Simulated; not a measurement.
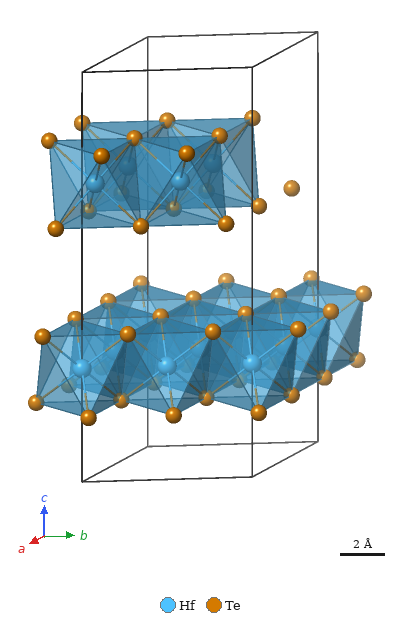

**Figure 1.** The structure (polyhedral view of the 2 × 2 repeat of the cell, with the vacuum cut short, seen slightly off an axis; polyhedra are completed across the faces of the cell). An atom can appear more than once, as a periodic image.

## Run report: HfTe$_{2}$, single-point calculation

System: HfTe$_{2}$ (slab, 6 atoms in the cell).
Method: DFT PBE+D3(BJ), scalar-relativistic, plane waves, PAW, PAW set soft_1, no spin polarisation.

The input:
```yaml
crystal:
  lattice:
    - [3.9048264676, 0.0, 0.0]
    - [-1.9524132338, 3.3816789183, 0.0]
    - [0.0, 0.0, 24.6799808171]
  atoms:
    - { symbol: Hf, position: [0.0, 0.0, 0.2550648338] }
    - { symbol: Te, position: [0.3333333333, 0.6666666667, 0.3277956522] }
    - { symbol: Te, position: [0.6666666667, 0.3333333333, 0.1823340153] }
    - { symbol: Hf, position: [1.8888888889, 0.1111111111, 0.6002835141] }
    - { symbol: Te, position: [1.5555555556, -0.5555555556, 0.6730143326] }
    - { symbol: Te, position: [1.2222222222, -0.2222222222, 0.5275526956] }
basis:
  ecutwfc: 420
kpoints:
  mp_grid: { grid: [9, 9, 1] }
hamiltonian:
  xc: pbe
  pseudopotentials: { kind: paw, paw: { folder: soft_1 } }
  dispersion: d3bj
scf:
  occupations: { method: gaussian, width: 0.1 }
output:
  forces: true
  eigenvalues: true
  write_density: true
  write_potential: true
  elf: true
  volumetric_format: npy
efield:
  axis: 3
  dipole_correction: true
  ramp_width: 0.04
```

Hardware: 2 threads of Arm Neoverse V1, 24 GiB of memory available, shared host.

Command:
```bash
dft run input.yaml --threads 2 --pin off --max-ram 6144MiB --backend cpu --events-out ev --progress --plain --runs-dir out
```

What the program printed:
```
Engine: dft, aarch64-unknown-linux-gnu
Pseudopotentials: kind: paw
Pseudopotential: Hf, paw, valence charge 26, recommended cutoff 420 eV (normal), [file]
Pseudopotential: Te, paw, valence charge 16, recommended cutoff 420 eV (normal), [file]
Functional definition: PBE
  parameter kappa = 0.804
  parameter beta = 0.06672455060314922
  exchange = pbe_x(kappa = kappa, mu = beta*pi^2/3)
  correlation = pbe_c(beta = beta)
Crystal: 6 atoms, lattice volume = 325.896 Å³
Basis set: ecut = 420 eV, 6479 PW (Γ), exchange–correlation on 54×54×360 points (8 copies of the dense FFT grid, shifted against one another)
Bands: 70, of which v1, the nominal top of the filled ones, is band 58 counted from 1 (57 counted from 0)
Symmetry: 2 space group operations
Space group: Cm (ITA 8), of the structure as read, at distance tolerance 6.9e-5 Å
k-points: 25 of 81 (time reversal used)
Non-local potential: Hf, projectors of the file, l = 0: 3, l = 1: 2, l = 2: 2, l = 3: 3
Non-local potential: Te, projectors of the file, l = 0: 2, l = 1: 2, l = 2: 2, l = 3: 1
PAW form: soft (Blöchl's): semilocal exchange-correlation on the pseudo side does not see the compensation charge
PAW one-centre angular grid: Hf, 590 points (default); XC on 64 Gauss nodes
PAW one-centre angular grid: Te, 590 points (default); XC on 64 Gauss nodes
Initial density: superposition of atomic densities (neutral atoms: chi_scale 0, normalization atom)
Initial wavefunctions: pseudopotential atomic-orbital guess
Functional: x = pbe(κ = 0.804, μ = 0.2195149727645171), c = pbe(β = 0.06672455060314922)
iter 1 solved again at ethr=1.86e-3 eV; its pass at ethr=3.10e-3 eV (dr2=2.16e0 eV) is discarded
SCF iter   1: F=—  HF=-59371.982720 eV  |F-HF|=—  |Δ(HF+E_count)|=         —  Δρ=2.15e-2  dr2=2.15e0  ethr=1.86e-3  p=-0.000 e·Å  D=-1.64e-8 V/Å  ΔV_dip=0.00 eV  dr2_dipole=6.39e-11  V_vac-E_F(+/−)=5.55/5.55 eV  ⟨swp⟩=1.1  Hψ=8960  notcnv=0
efield: sawtooth ramp at fractional position 0.9077 (placed from the atoms, in the widest stretch of the axis that holds none; the zero of the levels goes with the place), width 0.0400; the density the first Hamiltonian is built on has a dipole p = -0.000 e·Å; the dipole correction subtracts the counter field D = -1.64e-8 V/Å, which shifts the + side's vacuum level by +0.00 eV against the − side's; the planar-averaged density in the ramp window peaks in size at 3.1e-6 e/Å³
preconditioner: auto → LDOS  [insulator: Δε(μ)=0.253 eV  Ē_g=11.150 eV  σ=0.100 eV  W_gap=0.56  n_scr=84 (ndim 8)  ℏωp=15.9 eV  f_vac=0.442  D(μ)=1.50/eV (n_scr^D=6)  ε∞_Penn≈3.0  β→1.0]
SCF iter   2: F=—  HF=-59371.927225 eV  |F-HF|=—  |Δ(HF+E_count)|=   5.55e-2  Δρ=1.50e-2  dr2=1.26e0  ethr=1.86e-3  p=-0.000 e·Å  D=-4.55e-5 V/Å  ΔV_dip=0.00 eV  dr2_dipole=3.78e-7  V_vac-E_F(+/−)=4.13/4.13 eV  ⟨swp⟩=3.9  Hψ=5120  notcnv=0  defer=60
SCF iter   3: F=—  HF=-59371.522902 eV  |F-HF|=—  |Δ(HF+E_count)|=   4.04e-1  Δρ=4.79e-3  dr2=9.80e-2  ethr=1.09e-3  p=0.000 e·Å  D=1.58e-6 V/Å  ΔV_dip=-0.00 eV  dr2_dipole=4.03e-7  V_vac-E_F(+/−)=4.84/4.84 eV  ⟨swp⟩=3.3  Hψ=3607  notcnv=0  defer=98
SCF iter   4: F=—  HF=-59371.480925 eV  |F-HF|=—  |Δ(HF+E_count)|=   4.20e-2  Δρ=1.61e-3  dr2=1.09e-2  ethr=8.45e-5  p=-0.000 e·Å  D=-1.27e-5 V/Å  ΔV_dip=0.00 eV  dr2_dipole=8.51e-9  V_vac-E_F(+/−)=4.79/4.79 eV  ⟨swp⟩=2.0  Hψ=3350  notcnv=0  defer=136
SCF iter   5: F=—  HF=-59371.478155 eV  |F-HF|=—  |Δ(HF+E_count)|=   2.77e-3  Δρ=4.69e-4  dr2=7.91e-4  ethr=9.38e-6  p=-0.000 e·Å  D=-7.99e-6 V/Å  ΔV_dip=0.00 eV  dr2_dipole=3.13e-8  V_vac-E_F(+/−)=4.73/4.73 eV  ⟨swp⟩=2.2  Hψ=2863  notcnv=0  defer=136
SCF iter   6: F=—  HF=-59371.478352 eV  |F-HF|=—  |Δ(HF+E_count)|=   1.97e-4  Δρ=1.41e-4  dr2=4.32e-5  ethr=6.82e-7  p=-0.000 e·Å  D=-1.53e-6 V/Å  ΔV_dip=0.00 eV  dr2_dipole=1.33e-10  V_vac-E_F(+/−)=4.73/4.73 eV  ⟨swp⟩=2.4  Hψ=2530  notcnv=0  defer=136
SCF iter   7: F=—  HF=-59371.478409 eV  |F-HF|=—  |Δ(HF+E_count)|=   5.68e-5  Δρ=3.65e-5  dr2=2.90e-6  ethr=3.72e-8  p=-0.000 e·Å  D=-2.73e-6 V/Å  ΔV_dip=0.00 eV  dr2_dipole=5.67e-10  V_vac-E_F(+/−)=4.73/4.73 eV  ⟨swp⟩=2.0  Hψ=3140  notcnv=0  defer=136
SCF iter   8: F=-59371.478412 eV  HF=-59371.478412 eV  |F-HF|=5.22e-8  |Δ(HF+E_count)|=   3.10e-6  Δρ=5.25e-6  dr2=8.39e-8  ethr=8.62e-11  p=-0.000 e·Å  D=-1.05e-6 V/Å  ΔV_dip=0.00 eV  dr2_dipole=1.36e-9  V_vac-E_F(+/−)=4.73/4.73 eV  ⟨swp⟩=17.8  Hψ=17540  notcnv=0
SCF 1 converged in 8 iterations: F = -59371.478412 eV  dr2 = 8.39e-8
  greatest PAW one-centre occupation: 0.998 electrons in one spin orbital (limit 2), on the Hf atom at site 0 (counted from 0), in its partial waves of l = 0
```

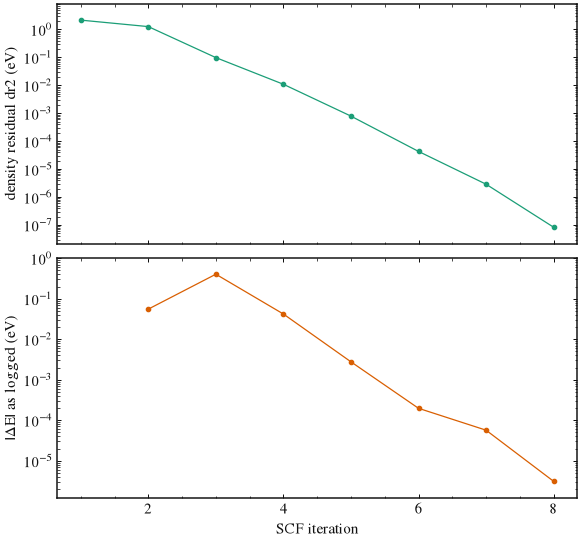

**Figure 2.** Convergence of the self-consistent field: density residual dr2 and size of the energy change against the SCF iteration. The residual falls at every step.

```
WARN: The output density's exchange-correlation potential varies sharply where the density is thin. Do not read a vacuum level from v_tot or v_xc, or from such a field of the output density. On a cell that repeats whose density bears no net charge and no dipole along the vacuum's axis use v_es (v_loc + v_h of the components); under efield.dipole_correction with no amplitude use v_es + v_field, which holds any external_charges[].barrier, or the levels of the report's work_function block, which leave it out; under a non-zero efield.amplitude the vacuum is tilted and has no level; on a cell that repeats and bears such a dipole with no correction it is tilted too, and efield.dipole_correction with no amplitude gives each side of its ramp a level where efield: is served; in a cell that repeats whose density bears a net charge (total_charge, or a fill off its count) it is curved and has none; of a slab under crystal.periodic whose density bears no net charge use v_es, which has a level on each side, short of where the two are joined; of another it falls or rises all the way out and has none; of a slab beside external_charges read slab_vacuum_level instead, which it has where they leave it neutral. The grid or the basis barely resolves most such structure, and the values can differ between equally converged runs; as a rule a tighter scf.convergence.dr2_threshold does not remove it. Where the density itself ripples (under the LDA too) a higher basis.ecutwfc lessens it. The files hold the spikes' plane waves up to the density's cutoff. Files: v_tot_of_output_density and the like, and their columns of v_z.tsv (output.write_potential); v_xc_of_output_density and the like, and their columns of v_comp_z.tsv (output.write_potential_components). Measured: with its Gaussian average of σ = 0.25 Å subtracted twice, the exchange-correlation potential is over 0.1 eV at 315 of the grid points where the equally averaged density (valence and model cores) is under 1e-3 e/Å³, and 0.473 eV at the most among them, at an averaged density of 1.5e-7 e/Å³. The input density's (outcome.potential() and, of a run that writes arrays, v_tot and v_xc) is over 0.1 eV, so measured, at 167 points of its own thin density, 0.201 eV at the most. See output.write_potential in the manual, Limitations
SCF converged after 8 iterations
Free energy (F): -59371.478412 eV
Harris-Foulkes:  -59371.478412 eV  (|F-HF|=5.22e-8)
Internal energy: -59371.463171 eV  (E = F + TS)
E sigma→0 (E₀):  -59371.470791 eV
Entropy (-TS):   -0.015241 eV (-2.540 meV/atom)
Fermi energy:    3.880655 eV
Dipole field:    D = -0.000040 V/Å  (p = -0.000072 e·Å, saw-weighted, corrected)
Work function:   Φ+ = 4.7338 eV   Φ− = 4.7329 eV
Levels:          The Fermi level and band energies are counted from a zero that moves with the ramp; work functions are not
--- Per-component energies (eV) ---
  E_band       = -2135.854773
  E_kinetic    = 1500.004256
  E_local      = -81995.789845  (includes V_loc(G=0)·N_el)
  E_nonlocal   = 386.340010
  E_hartree    = 40297.908675
  E_xc         = -1019.613429
  E_vxc        = -913.142031  (∫ρ·V_xc dr)
  E_paw        = -34084.084990  (= ΣΔE_a)
  E_vpaw       = -1709.114477  (= ΣTr[D̂ρ^β])
  E_aug_tail   = 0.000522  (compensation charges beyond the density's cutoff)
  E_efield     = 0.000000  (sawtooth field / dipole correction)
  E_vefield    = 0.000000  (∫n·V_field dr)
  E_ewald      = 15545.737674
  E_disp       = -1.966045  (pairwise vdW)
  E_smearing   = -0.015241  (= −TS)
  E_closure    = -0.000000  (closes the sum)
  Σ components = -59371.478412   (vs F -59371.478412, Δ=0.00e0)
--- Forces (eV/Å), atoms counted from 1 ---
  atom   1  Hf     0.00052622    -0.00030381     0.02159838
  atom   2  Te    -0.00066250     0.00038249     0.04645970
  atom   3  Te     0.00004070    -0.00002350     0.02384629
  atom   4  Hf    -0.00025982     0.00015001    -0.02174432
  atom   5  Te    -0.00010519     0.00006073    -0.02378083
  atom   6  Te     0.00046079    -0.00026604    -0.04637548
  max |Σ_I F_I| component: 3.74e-6 eV/Å
--- Band table (eV; the first three rows and the last of 25) ---
  k-point 0: bands = ["-58.9445", "-58.9444", "-32.4507", "-32.4507", "-32.4507", "-32.4506", "-32.4465", "-32.4465", "-32.4464", "-32.4464", "-32.4283", "-32.4283", "-32.4283", "-32.4283", "-32.4252", "-32.4252", "-32.4252", "-32.4252", "-32.4171", "-32.4171", "-32.4138", "-32.4137", "-27.5297", "-27.5296", "-27.5235", "-27.5234", "-27.5233", "-27.5233", "-8.9122", "-8.9119", "-8.8875", "-8.8872", "-8.8871", "-8.8868", "-8.8720", "-8.8720", "-8.8718", "-8.8718", "-8.8674", "-8.8674", "-8.8671", "-8.8671", "-8.1261", "-8.1180", "-7.1329", "-7.1184", "-0.7345", "-0.6397", "1.9902", "1.9906", "1.9914", "1.9918", "2.2339", "2.5166", "4.4075", "4.4094", "4.4130", "4.4150", "4.7825", "4.9135", "4.9136", "4.9138", "4.9139", "4.9422", "7.6956", "8.0622", "8.1100", "8.1145", "8.1233", "8.1281"]
  k-point 1: bands = ["-58.9443", "-58.9442", "-32.4504", "-32.4504", "-32.4500", "-32.4500", "-32.4468", "-32.4468", "-32.4459", "-32.4458", "-32.4286", "-32.4286", "-32.4284", "-32.4283", "-32.4254", "-32.4253", "-32.4251", "-32.4251", "-32.4168", "-32.4167", "-32.4134", "-32.4134", "-27.5334", "-27.5333", "-27.5268", "-27.5267", "-27.5255", "-27.5255", "-8.9104", "-8.9102", "-8.8883", "-8.8881", "-8.8858", "-8.8855", "-8.8733", "-8.8730", "-8.8718", "-8.8715", "-8.8699", "-8.8697", "-8.8672", "-8.8669", "-7.9910", "-7.9828", "-7.0830", "-7.0691", "-0.5773", "-0.4832", "1.3952", "1.4573", "2.0252", "2.0264", "2.6326", "2.8386", "3.1781", "3.1881", "3.8259", "3.8290", "4.7356", "4.8013", "5.3903", "5.4865", "5.4888", "5.5350", "7.3901", "7.4785", "7.9922", "8.0038", "8.1067", "8.4370"]
  k-point 2: bands = ["-58.9437", "-58.9436", "-32.4501", "-32.4501", "-32.4485", "-32.4485", "-32.4473", "-32.4473", "-32.4444", "-32.4444", "-32.4293", "-32.4293", "-32.4284", "-32.4284", "-32.4258", "-32.4258", "-32.4250", "-32.4249", "-32.4159", "-32.4158", "-32.4125", "-32.4124", "-27.5583", "-27.5582", "-27.5309", "-27.5308", "-27.5194", "-27.5193", "-8.9065", "-8.9063", "-8.8915", "-8.8913", "-8.8826", "-8.8824", "-8.8759", "-8.8756", "-8.8728", "-8.8726", "-8.8714", "-8.8711", "-8.8664", "-8.8661", "-7.6216", "-7.6133", "-6.9476", "-6.9353", "-0.1739", "-0.0883", "0.7384", "0.7859", "1.5761", "1.5978", "2.0517", "2.0534", "2.7122", "2.8755", "3.2561", "3.2594", "4.3834", "4.4223", "5.7879", "5.9743", "6.0064", "6.0095", "7.0826", "7.3160", "7.9502", "7.9634", "8.7116", "9.0259"]
  k-point 24: bands = ["-58.9427", "-58.9426", "-32.4516", "-32.4515", "-32.4464", "-32.4464", "-32.4459", "-32.4459", "-32.4419", "-32.4418", "-32.4303", "-32.4302", "-32.4283", "-32.4282", "-32.4270", "-32.4270", "-32.4245", "-32.4245", "-32.4141", "-32.4140", "-32.4107", "-32.4107", "-27.6047", "-27.6046", "-27.5409", "-27.5408", "-27.5055", "-27.5054", "-8.9007", "-8.9004", "-8.8974", "-8.8971", "-8.8867", "-8.8865", "-8.8759", "-8.8757", "-8.8714", "-8.8711", "-8.8674", "-8.8672", "-8.8640", "-8.8637", "-6.8295", "-6.8224", "-6.5544", "-6.5464", "-1.0504", "-1.0411", "0.1611", "0.1830", "1.1773", "1.2498", "1.7932", "1.7978", "2.0052", "2.0992", "2.9659", "2.9755", "3.8521", "3.8947", "6.4948", "6.4957", "6.6403", "6.6588", "7.2856", "7.4890", "8.2600", "8.2989", "8.3016", "8.5000"]
```

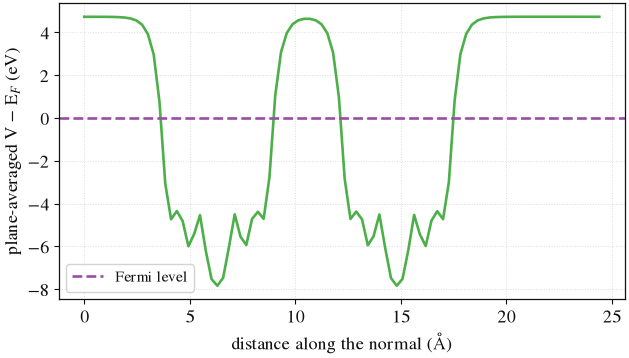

**Figure 3.** Plane average of the electrostatic potential energy of an electron across the cell, from the Fermi level. The vacuum level lies 4.73 eV above the Fermi level.

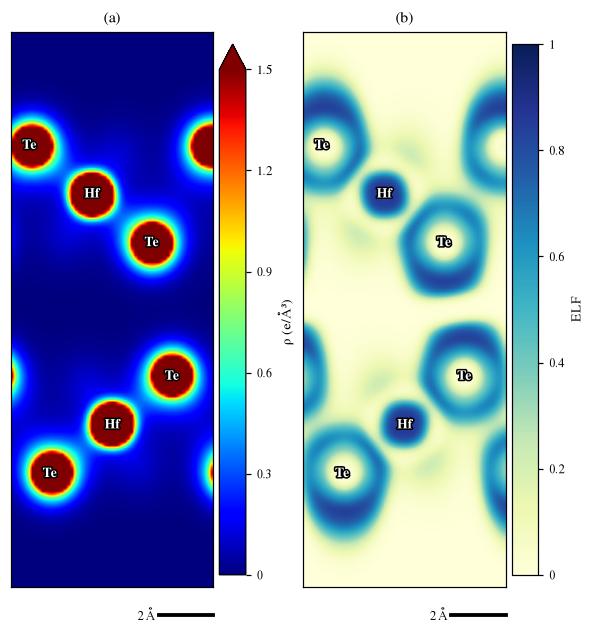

**Figure 4.** (a) valence charge density (pseudo); (b) electron localisation function on the (110) plane of the calculation cell, a cut from vacuum to vacuum. The section cuts through Hf and Te sites. Hf–Te (2.88 Å): the density is about 0.36 e/Å³ at the midpoint; the ELF is about 0.55 at the midpoint; no shared pair; the contact is polar. The density dies away to nearly zero in the vacuum. The strong features right at Hf lie inside the PAW spheres (semicore, d or f shells) and say nothing about bonding. Core electrons are frozen (PAW), so the fields are smoothed inside the atomic spheres.

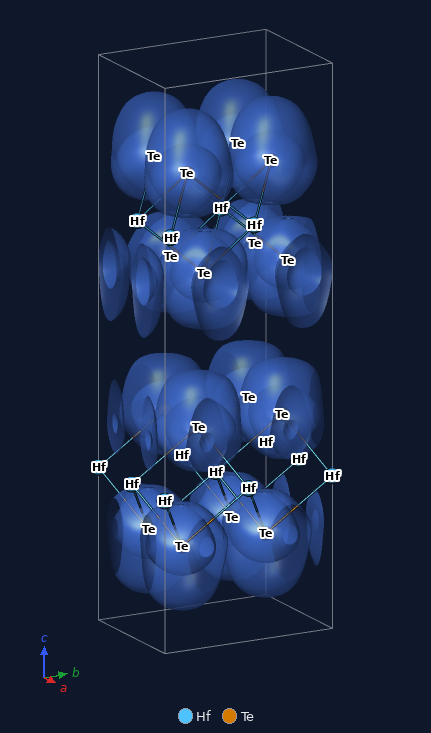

**Figure 5.** Isosurface of the electron localisation function at 0.6 (blue), seen slightly off an axis. Only the valence region is drawn (cores and ρ < 0.01 e/Å³ removed). Sticks mark near contacts. Values along the shortest contacts: Hf–Te (2.88 Å): the ELF is about 0.55 at the midpoint (no shared pair; the contact is polar).

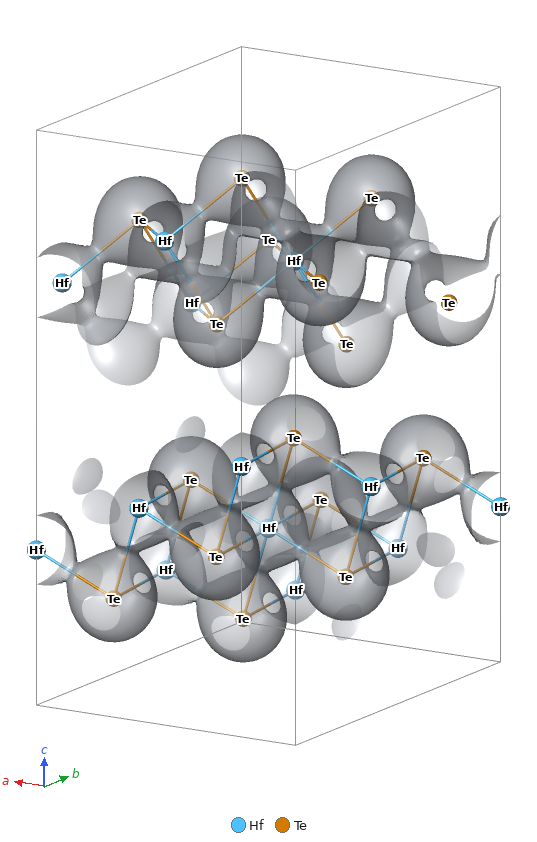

**Figure 6.** Isosurface of the valence electron density at 0.3 e/Å³ (grey), seen at an oblique angle. Sticks mark near contacts. At this value the density is joined into sheets; it holds about 85 % of the electrons treated as valence (semicore included). On the grid the lowest density along these lines, outside the cores, is 0.34 e/Å³ (Hf–Te, 2.88 Å).

Key numbers:

| quantity | value |
| --- | --- |
| outcome | converged |
| electrons treated | 116 |
| free energy | −59371.4784 eV |
| work function, top face | 4.73 eV |
| work function, bottom face | 4.73 eV |
| Fermi energy | 3.881 eV |
| gap on the k-point mesh | none (metallic) |
| work function (upper face) | 4.73 eV |
| largest force (length of the vector) | 0.046 eV/Å |
| wall time | 44 s (CPU time 89 s) |
| peak memory | 0.81 GiB |

Warnings of the run: the exchange-correlation potential is rough where the density is thin. Spin–orbit coupling is left out, which matters for Hf.
